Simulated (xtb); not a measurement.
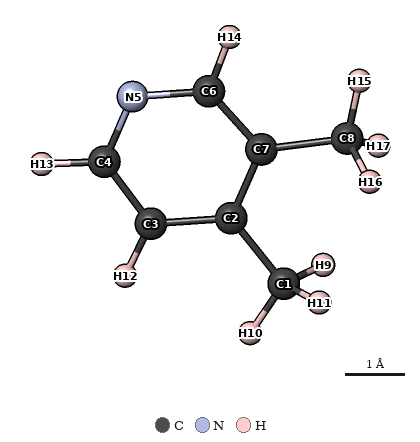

Figure 1. The starting structure (ball-and-stick view, seen at a tilt; atoms are numbered from 1 in the order of the input). Bond lengths as drawn: C–C 1.38 to 1.50 Å, C–H 1.08 to 1.09 Å and C–N 1.32 Å.

# Geometry relaxation of C$_{7}$H$_{9}$N (charge +1) (part 1 of 4)

- system: C$_{7}$H$_{9}$N (3,4-Dimethylpyridine), charge +1, multiplicity 2
- method: GFN2-xTB (xtb 6.7.1)

The geometry is that of the parent species in another charge or spin state. The geometry comes from this level: GFN2-xTB.

**What the program printed**
```
* xtb version 6.7.1
$$$$$$$$$$$$$$$$$$$$$$$$$$$$$$$$$$$$$$$$$$$$$$$$$$$$$$$$$$$$$$$$$$$$$$$$
 CONSTRAINTS & SCANS: DEBUG SECTION
$$$$$$$$$$$$$$$$$$$$$$$$$$$$$$$$$$$$$$$$$$$$$$$$$$$$$$$$$$$$$$$$$$$$$$$$
   ID    Z sym.   atoms
    1    6 C      1-4, 6-8
    2    7 N      5
    3    1 H      9-17
> hess
-> sccacc=0.05
$$$$$$$$$$$$$$$$$$$$$$$$$$$$$$$$$$$$$$$$$$$$$$$$$$$$$$$$$$$$$$$$$$$$$$$$

           -------------------------------------------------
          |                Calculation Setup                |
           -------------------------------------------------

          program call               : xtb in.coord -I xcontrol -c 1 --uhf 1 -v --ohess tight
          coordinate file            : in.coord
          xtbhome directory          : .
          path for xtb               : [file]
          xcontrol input file        : xcontrol
          omp threads                :                     1

           -------------------------------------------------
          |                 G F N 2 - x T B                 |
           -------------------------------------------------

      * Hamiltonian:
        H0-scaling (s, p, d)           1.850000    2.230000    2.230000
        zeta-weighting                 0.500000
      * Dispersion:
        s8                             2.700000
        a1                             0.520000
        a2                             5.000000
        s9                             5.000000
      * Repulsion:
        kExp                           1.500000    1.000000
        rExp                           1.000000
      * Coulomb:
        alpha                          2.000000
        third order                    shell-resolved
        anisotropic                    true
        a3                             3.000000
        a5                             4.000000
        cn-shift                       1.200000
        cn-exp                         4.000000
        max-rad                        5.000000

          ...................................................
          :                      SETUP                      :
          :.................................................:
          :  # basis functions                  41          :
          :  # atomic orbitals                  41          :
          :  # shells                           25          :
          :  # electrons                        41          :
          :  max. iterations                   250          :
          :  Hamiltonian                  GFN2-xTB          :
          :  restarted?                      false          :
          :  GBSA solvation                  false          :
          :  PC potential                    false          :
          :  electronic temp.          300.0000000     K    :
          :  accuracy                    1.0000000          :
          :  -> integral cutoff          0.2500000E+02      :
          :  -> integral neglect         0.1000000E-07      :
          :  -> SCF convergence          0.1000000E-05 Eh   :
          :  -> wf. convergence          0.1000000E-03 e    :
          :  Broyden damping             0.4000000          :
          :  net charge                          1          :
          :  unpaired electrons                  1          :
          ...................................................

 iter      E             dE          RMSdq      gap      omega  full diag
   1    -22.2871610 -0.222872E+02  0.410E+00    3.38       0.0  T
   2    -22.2745095  0.126516E-01  0.373E+00    3.88       1.0  T
   3    -22.3663859 -0.918764E-01  0.190E+00    3.71       1.0  T
   4    -22.3441170  0.222688E-01  0.141E+00    3.87       1.0  T
   5    -22.3900467 -0.459297E-01  0.431E-01    3.78       1.0  T
   6    -22.3923514 -0.230476E-02  0.224E-01    3.82       1.0  T
   7    -22.3925135 -0.162049E-03  0.136E-01    3.83       1.0  T
   8    -22.3926790 -0.165551E-03  0.371E-02    3.85       1.0  T
   9    -22.3926959 -0.168868E-04  0.137E-02    3.85       1.8  T
  10    -22.3926963 -0.360844E-06  0.663E-03    3.85       3.7  T
  11    -22.3926969 -0.606257E-06  0.197E-03    3.85      12.3  T
  12    -22.3926969 -0.148675E-07  0.111E-03    3.85      21.8  T
  13    -22.3926969 -0.175783E-07  0.442E-04    3.85      54.8  T
  14    -22.3926969 -0.812264E-09  0.933E-05    3.85     260.0  T

   *** convergence criteria satisfied after 14 iterations ***

         #    Occupation            Energy/Eh            Energy/eV
      -------------------------------------------------------------
         1        2.0000           -0.8789210             -23.9167
       ...           ...                  ...                  ...
        15        2.0000           -0.6541589             -17.8006
        16        2.0000           -0.6480435             -17.6342
        17        2.0000           -0.6373444             -17.3430
        18        2.0000           -0.6221560             -16.9297
        19        2.0000           -0.6176461             -16.8070
        20        1.9762           -0.6027707             -16.4022
        21        1.0238           -0.5957140             -16.2102 (HOMO)
        22                         -0.4541395             -12.3578 (LUMO)
        23                         -0.4356119             -11.8536
        24                         -0.3145339              -8.5589
        25                         -0.0870342              -2.3683
        26                         -0.0851273              -2.3164
       ...                                ...                  ...
        41                          0.4205928              11.4449
      -------------------------------------------------------------
                  HL-Gap            0.1415745 Eh            3.8524 eV
             Fermi-level           -0.5620845 Eh          -15.2951 eV

 SCC (total)                   0 d,  0 h,  0 min,  0.016 sec
 SCC setup                      ...        0 min,  0.000 sec (  0.942%)
 Dispersion                     ...        0 min,  0.000 sec (  0.970%)
 classical contributions        ...        0 min,  0.000 sec (  0.132%)
 integral evaluation            ...        0 min,  0.002 sec ( 10.341%)
 iterations                     ...        0 min,  0.009 sec ( 59.303%)
 molecular gradient             ...        0 min,  0.004 sec ( 26.963%)
 printout                       ...        0 min,  0.000 sec (  1.216%)

         :::::::::::::::::::::::::::::::::::::::::::::::::::::
         ::                     SUMMARY                     ::
         :::::::::::::::::::::::::::::::::::::::::::::::::::::
         :: total energy             -22.010479512302 Eh    ::
         :: gradient norm              0.080397261325 Eh/a0 ::
         :: HOMO-LUMO gap              3.852438413719 eV    ::
         ::.................................................::
         :: HOMO orbital eigv.       -16.210203209960 eV    ::
         :: LUMO orbital eigv.       -12.357764796240 eV    ::
         ::.................................................::
         :: SCC energy               -22.392652782767 Eh    ::
         :: -> isotropic ES            0.089374898388 Eh    ::
         :: -> anisotropic ES         -0.015293693374 Eh    ::
         :: -> anisotropic XC          0.016879331092 Eh    ::
         :: -> dispersion             -0.011282182707 Eh    ::
         :: repulsion energy           0.382173270465 Eh    ::
         :: add. restraining           0.000000000000 Eh    ::
         :: total charge               1.000000000000 e     ::
         ::.................................................::
         :: atomisation energy         4.578301964985 Eh    ::
         :::::::::::::::::::::::::::::::::::::::::::::::::::::

      -----------------------------------------------------------
     |                   =====================                   |
     |                        A N C O P T                        |
     |                   =====================                   |
     |               Approximate Normal Coordinate               |
     |                Rational Function Optimizer                |
      -----------------------------------------------------------

          ...................................................
          :                      SETUP                      :
          :.................................................:
          :   optimization level             tight          :
          :   max. optcycles                   200          :
          :   ANC micro-cycles                  20          :
          :   degrees of freedom                45          :
          :.................................................:
          :   RF solver                   davidson          :
          :   write xtbopt.log                true          :
          :   linear?                        false          :
          :   energy convergence         0.1000000E-05 Eh   :
          :   grad. convergence          0.8000000E-03 Eh/α :
          :   maximum RF displ.          1.0000000          :
          :   Hlow (freq-cutoff)         0.5000000E-01      :
          :   Hmax (freq-cutoff)         5.0000000          :
          :   S6 in model hess.         20.0000000          :
          ...................................................

generating ANC from exact Hessian ...
Using Lindh-Hessian (1995)
 Shifting diagonal of input Hessian by    4.6231009350988318E-002
 Lowest  eigenvalues of input Hessian
    0.000000    0.000000    0.000000    0.000000    0.000000    0.000000
    0.050000    0.054907    0.055431    0.056602    0.057098    0.065285
    0.070945    0.084924    0.088685    0.092522    0.101829    0.114995
 Highest eigenvalues
    1.472201    1.594031    1.669447    1.937341    2.094810    2.176815

........................................................................
.............................. CYCLE    1 ..............................
........................................................................

 iter      E             dE          RMSdq      gap      omega  full diag
   1    -22.3926969 -0.223927E+02  0.674E-05    3.85       0.0  T
   2    -22.3926969  0.596110E-10  0.742E-05    3.85     326.9  T
   3    -22.3926969 -0.126256E-09  0.237E-05    3.85    1021.9  T
     SCC iter.                  ...        0 min,  0.002 sec
     gradient                   ...        0 min,  0.004 sec
 * total energy  :   -22.0104795 Eh     change       -0.6376411E-10 Eh
   gradient norm :     0.0803984 Eh/α   predicted     0.0000000E+00 (-100.00%)
   displ. norm   :     0.1171143 α      lambda       -0.6213678E-02
   maximum displ.:     0.0586716 α      in ANC's #28, #25, #12, ...

........................................................................
.............................. CYCLE    2 ..............................
........................................................................

 iter      E             dE          RMSdq      gap      omega  full diag
   1    -22.4028814 -0.224029E+02  0.264E-01    3.80       0.0  T
   2    -22.4028209  0.605056E-04  0.182E-01    3.84       1.0  T
   3    -22.4028776 -0.567258E-04  0.123E-01    3.81       1.0  T
   4    -22.4031176 -0.240018E-03  0.232E-02    3.83       1.0  T
   5    -22.4031270 -0.937194E-05  0.673E-03    3.83       3.6  T
   6    -22.4031269  0.336724E-07  0.375E-03    3.83       6.5  T
   7    -22.4031272 -0.217747E-06  0.108E-03    3.83      22.4  T
   8    -22.4031272 -0.194154E-07  0.323E-04    3.83      75.1  T
   9    -22.4031272 -0.988855E-09  0.129E-04    3.83     188.5  T
     SCC iter.                  ...        0 min,  0.005 sec
     gradient                   ...        0 min,  0.004 sec
 * total energy  :   -22.0152601 Eh     change       -0.4780557E-02 Eh
   gradient norm :     0.0464246 Eh/α   predicted    -0.3149451E-02 ( -34.12%)
   displ. norm   :     0.1307550 α      lambda       -0.4001315E-02
   maximum displ.:     0.0639388 α      in ANC's #28, #25, #9, ...

........................................................................
.............................. CYCLE    3 ..............................
........................................................................

 iter      E             dE          RMSdq      gap      omega  full diag
   1    -22.4107895 -0.224108E+02  0.289E-01    3.76       0.0  T
   2    -22.4108144 -0.248460E-04  0.184E-01    3.80       1.0  T
   3    -22.4107439  0.704807E-04  0.123E-01    3.76       1.0  T
   4    -22.4110014 -0.257507E-03  0.229E-02    3.79       1.1  T
   5    -22.4110101 -0.872648E-05  0.697E-03    3.79       3.5  T
   6    -22.4110102 -0.131469E-07  0.384E-03    3.79       6.3  T
   7    -22.4110103 -0.165970E-06  0.123E-03    3.79      19.7  T
   8    -22.4110104 -0.298653E-07  0.340E-04    3.79      71.3  T
   9    -22.4110104 -0.923485E-09  0.153E-04    3.79     158.2  T
     SCC iter.                  ...        0 min,  0.005 sec
     gradient                   ...        0 min,  0.004 sec
 * total energy  :   -22.0173476 Eh     change       -0.2087509E-02 Eh
   gradient norm :     0.0069469 Eh/α   predicted    -0.2034863E-02 (  -2.52%)
   displ. norm   :     0.0160932 α      lambda       -0.5777716E-04
   maximum displ.:     0.0100670 α      in ANC's #9, #12, #22, ...

........................................................................
.............................. CYCLE    4 ..............................
........................................................................

 iter      E             dE          RMSdq      gap      omega  full diag
   1    -22.4103947 -0.224104E+02  0.224E-02    3.79       0.0  T
   2    -22.4103948 -0.152006E-06  0.130E-02    3.79       1.9  T
   3    -22.4103938  0.994982E-06  0.100E-02    3.79       2.4  T
   4    -22.4103956 -0.182037E-05  0.164E-03    3.79      14.8  T
   5    -22.4103957 -0.427272E-07  0.532E-04    3.79      45.6  T
   6    -22.4103957 -0.356799E-10  0.267E-04    3.79      90.9  T
     SCC iter.                  ...        0 min,  0.004 sec
     gradient                   ...        0 min,  0.004 sec
 * total energy  :   -22.0173864 Eh     change       -0.3886198E-04 Eh
   gradient norm :     0.0023429 Eh/α   predicted    -0.2889400E-04 ( -25.65%)
   displ. norm   :     0.0123749 α      lambda       -0.1456994E-04
   maximum displ.:     0.0066109 α      in ANC's #9, #12, #4, ...

........................................................................
.............................. CYCLE    5 ..............................
........................................................................

 iter      E             dE          RMSdq      gap      omega  full diag
   1    -22.4099172 -0.224099E+02  0.129E-02    3.79       0.0  T
   2    -22.4099173 -0.401877E-07  0.767E-03    3.79       3.2  T
   3    -22.4099167  0.536684E-06  0.559E-03    3.79       4.3  T
   4    -22.4099174 -0.693847E-06  0.720E-04    3.79      33.7  T
   5    -22.4099174 -0.932798E-08  0.249E-04    3.79      97.5  T
     SCC iter.                  ...        0 min,  0.004 sec
     gradient                   ...        0 min,  0.004 sec
 * total energy  :   -22.0173944 Eh     change       -0.7980868E-05 Eh
   gradient norm :     0.0004623 Eh/α   predicted    -0.7287541E-05 (  -8.69%)
   displ. norm   :     0.0058785 α      lambda       -0.8838571E-06
   maximum displ.:     0.0035279 α      in ANC's #4, #3, #7, ...

........................................................................
.............................. CYCLE    6 ..............................
........................................................................
```

Cost: the xtb run behind this (17 atoms in its input) took 1.3 s of wall time on one thread of Arm Neoverse N1. The command was `xtb in.coord -I xcontrol -c 1 --uhf 1 -v --ohess tight > xtb.out 2> xtb.err`. The host was shared with other jobs.
